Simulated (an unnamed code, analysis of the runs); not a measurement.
# Scatterers in a linear Tc chain, part 3 of 7

Wanted: T(E), conductance and thermopower of the chain with each of a few defects.

unnamed code; DFT PBEsol, plane waves, PAW; relaxation of a chain's period (the session's first sound run).

So far, conductance of the lead as this run defines it (G₀): step 3 (the wire at its relaxed period) 6.00.

**5. Transmission, spin none, defect CC set into the chain**

This step: DFT PBEsol, plane waves, PAW; transmission of a junction in a chain (unnamed code).

The cell is now read as a scatterer between two semi-infinite leads, named by two sites one period apart. The scattering states in its self-consistent potential are matched to the leads' states at each energy. One point across is taken, as for a wire in vacuum.

Input file input.yaml:

```yaml
crystal:
  lattice:
    - [7.5, 0.0, 0.0]
    - [0.0, 7.5, 0.0]
    - [0.0, 0.0, 28.5232896595]
  atoms:
    - { symbol: Tc, position: [0.5, 0.5, 0.0] }
    - { symbol: Tc, position: [0.5, 0.5, 0.075232351] }
    - { symbol: Tc, position: [0.5, 0.5, 0.150464702] }
    - { symbol: Tc, position: [0.5, 0.5, 0.225697053] }
    - { symbol: Tc, position: [0.5, 0.5, 0.2972580949] }
    - { symbol: Tc, position: [0.5, 0.5, 0.3776504471] }
    - { symbol: Tc, position: [0.5, 0.5, 0.4460688906] }
    - { symbol: Tc, position: [0.5, 0.5, 0.6278499009] }
    - { symbol: Tc, position: [0.5, 0.5, 0.6966566764] }
    - { symbol: Tc, position: [0.5, 0.5, 0.774302947] }
    - { symbol: Tc, position: [0.5, 0.5, 0.849535298] }
    - { symbol: Tc, position: [0.5, 0.5, 0.924767649] }
    - { symbol: C, position: [0.5, 0.5, 0.5151267561] }
    - { symbol: C, position: [0.5, 0.5, 0.5589525704] }
kpoints:
  mp_grid: { grid: [1, 1, 5] }
scf:
  occupations: { method: fermi_dirac, width: 0.05 }
hamiltonian:
  xc: pbesol
output:
  transmission:
    e_range: [-2, 2]
    de: 0.035
    kmesh: [1, 1]
    reduced_basis: true
    leads: [[11, 0]]
  dos: { projected: true, e_range: [-4, 3] }
  write_potential: true
  write_density: true
  volumetric_format: npy
  elf: true
```

Launch:

```bash
> dft run input.yaml --threads 4 --pin off --max-ram 8192MiB --backend cpu --events-out ev --progress --plain --runs-dir out
```

Numbers of over 12 decimals in the logs are rounded to 6 here.

The log of the run:

```text
[...]
Crystal: 14 atoms, lattice volume = 1604.435 Å³
Basis set: ecut = 500 eV, 40865 PW (Γ)
Bands: 113, of which v1, the nominal top of the filled ones, is band 94 counted from 1 (93 counted from 0)
Symmetry: 8 space group operations
[...]
k-points: 3 of 5 (time reversal used)
[...]
SCF iter   1: F=—  HF=-64500.703417 eV  |F-HF|=—  |Δ(HF+E_count)|=         —  Δρ=4.08e-2  dr2=6.62e1  ethr=3.10e-3  ⟨swp⟩=6.0  Hψ=1345  notcnv=0
[...]
SCF iter  16: F=-64485.431221 eV  HF=-64485.431221 eV  |F-HF|=1.59e-8  |Δ(HF+E_count)|=   2.36e-9  Δρ=6.81e-7  dr2=2.02e-8  ethr=5.32e-11  ⟨swp⟩=4.3  Hψ=765  notcnv=0
SCF 1 converged in 16 iterations: F = -64485.431221 eV  dr2 = 2.02e-8
[...]
transmission: 39 of 234 steps passed
transmission: 78 of 234 steps passed
[...]
transmission: 234 of 234 steps passed
WARN: The output density's exchange-correlation potential varies sharply where the density is thin. Do not read a vacuum level from v_tot or v_xc, or from such a field of the output density. On a cell that repeats whose density bears no net charge and no dipole along the vacuum's axis use v_es (v_loc + v_h of the components); under efield.dipole_correction with no amplitude use v_es + v_field, which holds any externa [...]
SCF converged after 16 iterations
Free energy (F): -64485.431221 eV
[...]
Internal energy: -64485.146976 eV  (E = F + TS)
E sigma→0 (E₀):  -64485.289099 eV
Entropy (-TS):   -0.284245 eV (-20.303 meV/atom)
Fermi energy:    -1.700386 eV
[...]
--- Band table (eV) ---
  k-point 0: bands = [... 90 lower, -1.9478, -1.8392, -1.8392, -1.8298, -1.7040, -1.6997, -1.5004, -1.4970, ... 15 higher]
  k-point 1: bands = [... 90 lower, -1.9474, -1.8275, -1.7417, -1.7417, -1.7050, -1.7005, -1.5176, -1.4995, ... 15 higher]
  k-point 2: bands = [... 90 lower, -1.9467, -1.8237, -1.7064, -1.7018, -1.5749, -1.5654, -1.5654, -1.4980, ... 15 higher]
--- Transmission ---
  basis      : 593 plane waves across, 39 finite elements along
  points     : 1, standing for a mesh of 1 x 1
[...]
crystal 0  : Tc1, at the sites [11, 0], period 2.1459 Å, over 15.02 Å; its Hamiltonian steps by up to 21.5 meV
[...]
filled         : 1.4 meV over the level at which it is neutral
    channels       : 6.000000e0 a spin
[...]
junction   : crystal 0 to crystal 0, 0.53 to 26.91 Å
    transmission   : 6.136908e-1 a spin
    error estimate : 6.618634e-5 a spin from the reduction of the transverse basis, at the most 3.713226e-4 at 1.955000 eV
    conductance    : 8.5162e13 S/m² at 300 K (8.5232e13 on every other energy)
    error estimate : 0.1 % from the energy spacing and 0.0 % from band edges of the leads and from resonances (wavevectors taken as independent; lower de), 0.0 % from the reduction of the transverse basis, 5.1 % from the steps of its leads' Hamiltonians or their offsets (lay more layers), 0.2 % from the distance to neutral
    resistance     : 1.0532e-2 Ω µm² beyond half of each lead's own
```

It took 31 s on 4 threads of AMD EPYC 9R45, shared host; peak memory 3.3 GiB; 1.9 min of CPU time.

This step gave:

```
energy at zero smearing                                      : -64485.2891 eV
transmission at the energy nearest the Fermi level, one spin : 0.6137
step of the lead's Hamiltonian                               : 21.5 meV
conductance of the junction                                  : 0.6183 G₀
```

The transmission, one spin by energy, zero at the Fermi level:

```
energy (eV)  transmission, one spin
     -2.000                   0.738
     -1.790                   0.296
     -1.615                   0.199
     -1.405                   0.216
     -1.195                   0.216
     -0.985                   0.233
     -0.810                   0.262
     -0.600                   0.315
     -0.390                   0.392
     -0.215                   0.478
     -0.005                   0.614
      0.205                   0.784
      0.415                   0.974
      0.590                    1.12
      0.800                    1.26
      1.010                    1.33
      1.185                    1.36
      1.395                    1.37
      1.605                    1.38
      1.815                    1.40
```

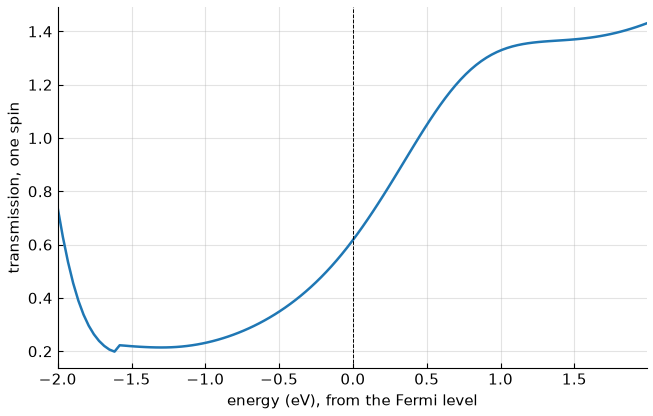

Transmission, one spin, plotted against energy.

Open channels of the lead, one spin against energy, zero at the Fermi level:

```
energy (eV)  open channels of the lead, one spin
     -2.000                                    3
     -1.790                                    3
     -1.615                                    3
     -1.405                                    6
     -1.195                                    6
     -0.985                                    6
     -0.810                                    6
     -0.600                                    6
     -0.390                                    6
     -0.215                                    6
     -0.005                                    6
      0.205                                    6
      0.415                                    6
      0.590                                    6
      0.800                                    6
      1.010                                    4
      1.185                                    4
      1.395                                    4
      1.605                                    4
      1.815                                    4
```

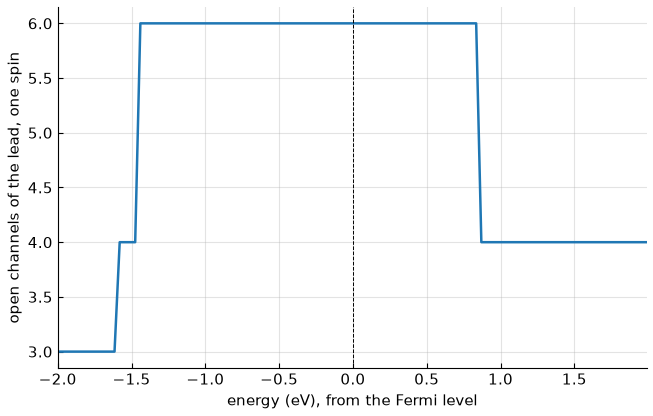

Open channels of the lead, one spin, plotted against energy.

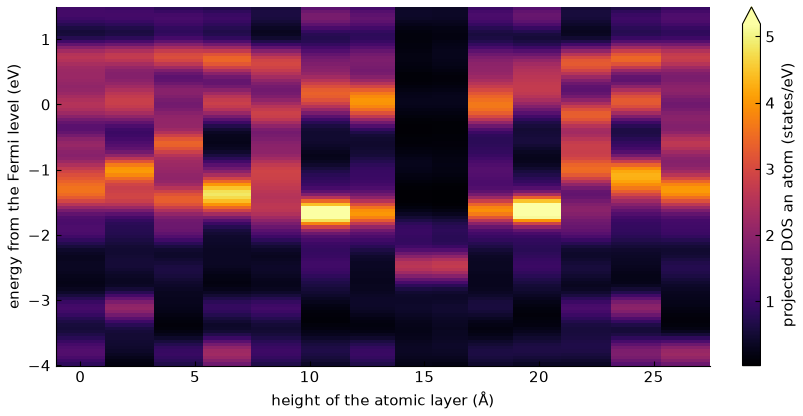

Projected DOS an atom over height of the atomic layer and energy from the Fermi level. Layers: Tc Tc Tc Tc Tc Tc Tc C C Tc Tc Tc Tc Tc (hydrogen named only where alone); broadened by a Gaussian of 0.15 eV, since few k-points sample the long cell.

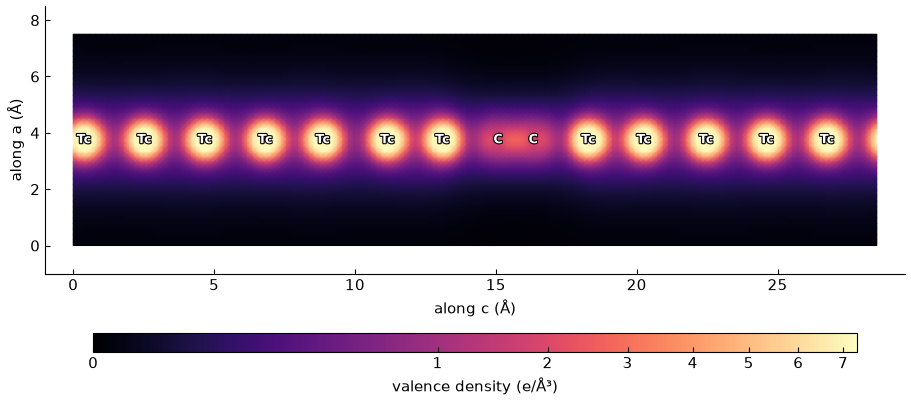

Valence density in the ca plane at fractional y = 0.500, with atoms of Tc and C within 0.2 Å of it. It is the smooth field of the valence electrons, not physical close to the nuclei. The colour scale is stretched toward low values.

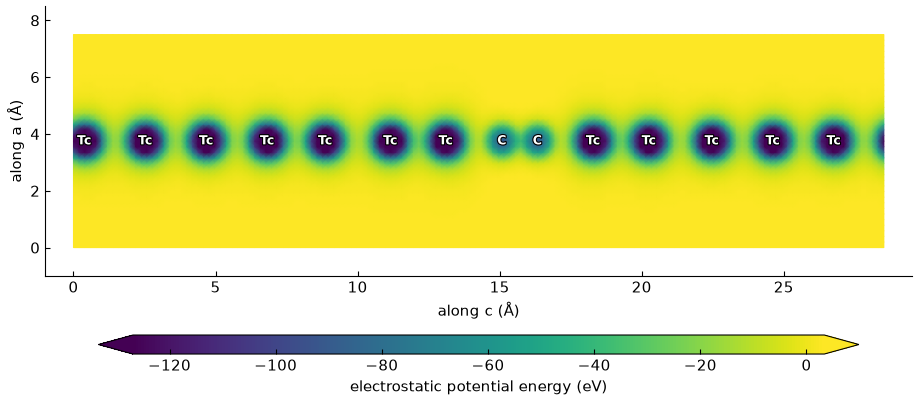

Electrostatic potential energy in the ca plane at fractional y = 0.500, with atoms of Tc and C within 0.2 Å of it. With pseudopotentials it is smooth inside the atoms' cores, unlike the true potential.

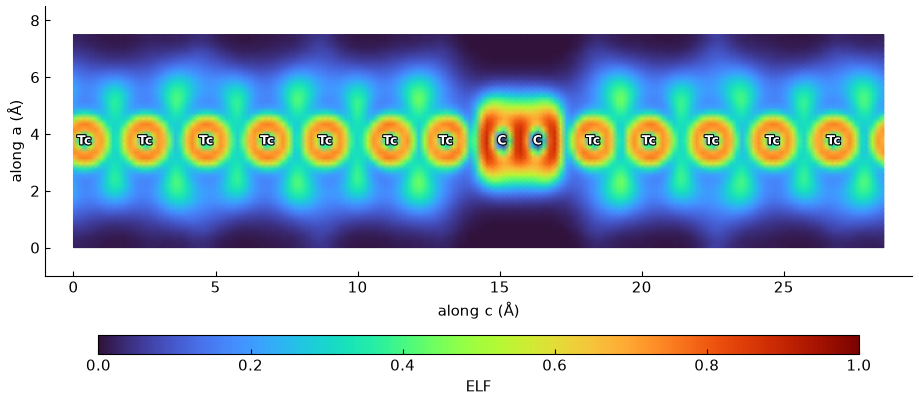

ELF in the ca plane at fractional y = 0.500, with atoms of Tc and C within 0.2 Å of it. It is the smooth field of the valence electrons, not physical close to the nuclei.

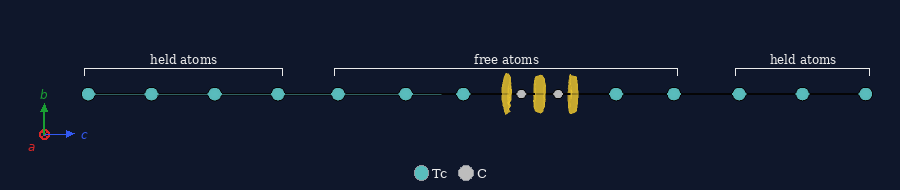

Surface of ELF = 0.82.

By hand: the program gives 8.5162 × 10^13 S/m² over the cell's cross-section of 56.25 Å² = 5.625 × 10^-19 m², so one cell conducts 4.790 × 10^-5 S. Divided by G0 = 2e²/h = 7.748 × 10^-5 S this is 0.618 G0, a resistance of 20.9 kΩ.

The conductance is 0.618 G₀, with 6 channels a spin open in the lead. The lead's Hamiltonian steps by 21.5 meV, which the program lets pass, though it counts in the error estimate. The largest term of the program's error estimate is 5 %.

**6. Landauer integrals**

This step: Landauer integrals over the computed T(E), interpolated linearly between its energies (analysis of the runs above).

Conductance and thermopower are moments of T(E) over the thermal window; sliding the window along E stands for a gate that leaves T(E) rigid.

This step gave:

- conductance at 300 K, interpolated from T(E): 0.6183 G₀
- thermopower at 300 K: -8.723 μV/K
- Lorenz number over L0: 1.001

T(E) held rigid; rough near sharp steps of T(E). Table of conductance at 300 K by shift of the leads' level:

```
shift of the leads' level (eV)  conductance at 300 K (G₀)
                         -1.50                      0.219
                         -1.25                      0.215
                         -1.00                      0.232
                         -0.75                      0.276
                         -0.50                      0.349
                         -0.25                      0.460
                          0.00                      0.618
                          0.25                      0.824
                          0.50                       1.05
                          0.75                       1.23
                          1.00                       1.33
                          1.25                       1.36
                          1.50                       1.37
```

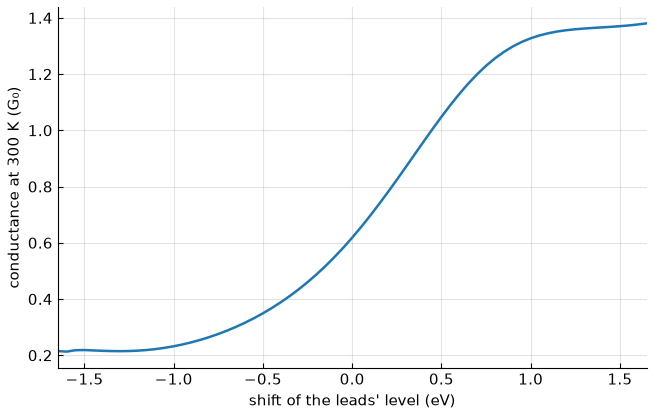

Conductance at 300 K, plotted against shift of the leads' level.

T(E) held rigid; rough near sharp steps of T(E). Table of thermopower at 300 K by shift of the leads' level:

```
shift of the leads' level (eV)  thermopower at 300 K (μV/K)
                         -1.50                        0.393
                         -1.25                       -0.617
                         -1.00                        -3.80
                         -0.75                        -6.15
                         -0.50                        -7.59
                         -0.25                        -8.47
                          0.00                        -8.72
                          0.25                        -7.91
                          0.50                        -5.96
                          0.75                        -3.37
                          1.00                        -1.28
                          1.25                       -0.321
                          1.50                       -0.268
```

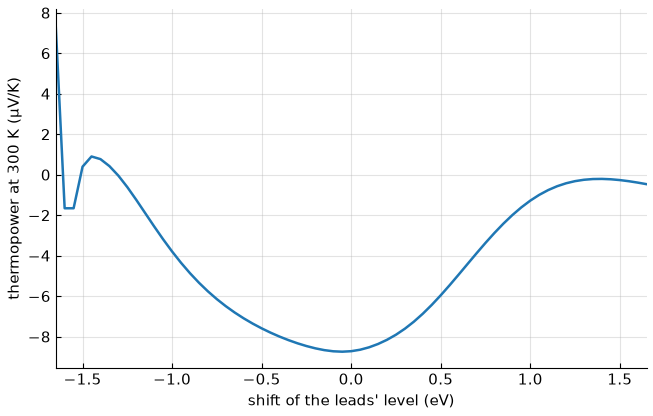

Thermopower at 300 K, plotted against shift of the leads' level.

The two levels move by half the bias each and T(E) is held rigid. Current from the zero-bias T(E) against bias:

```
bias (V)  current from the zero-bias T(E) (μA)
   0.000                                     0
   0.100                                  4.79
   0.200                                  9.60
   0.300                                  14.4
   0.400                                  19.3
   0.500                                  24.3
   0.600                                  29.3
   0.700                                  34.4
   0.800                                  39.5
   0.900                                  44.8
   1.000                                  50.2
   1.100                                  55.6
   1.200                                  61.2
   1.300                                  66.8
   1.400                                  72.6
   1.500                                  78.4
   1.600                                  84.2
   1.700                                  90.1
   1.800                                  96.1
   1.900                                   102
   2.000                                   108
```

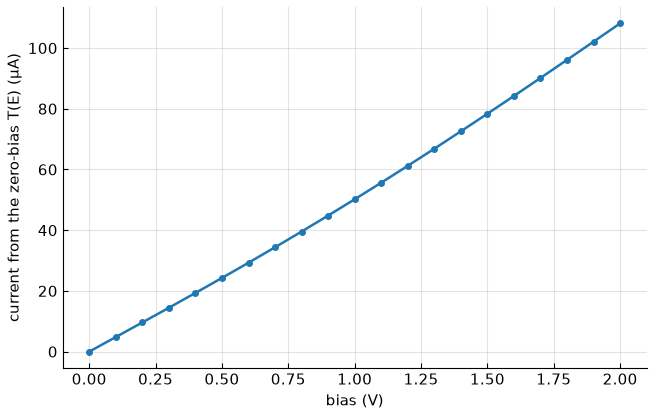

Current from the zero-bias T(E), plotted against bias.

By hand, Mott's formula: S = −(π²k²T/3e) d ln T/dE, and π²k²T/3e = 7.33 μV/K × eV at 300 K. The computed T is 0.564 at -0.075 eV and 0.667 at +0.065 eV, so d ln T/dE ≈ 1.19 per eV and S ≈ -8.75 μV/K, against -8.72 from the integrals.

The thermopower is -8.72 μV/K. The Lorenz ratio is 1.00, where the Wiedemann-Franz law gives 1. Moving the level by up to 0.1 eV either way gives -8.7 to -8.5 μV/K.

(Continued in part 4 of 7.)

[Logs are printed without paths, hosts, clocks, repeated set-up lines and the standing remarks that a program may print on its own settings, such as how far it seeks lower states.]

[Hosts, paths, dates, database ids (printed as entryN), source tags and the programs' standing remarks are cut or masked in the printed files.]
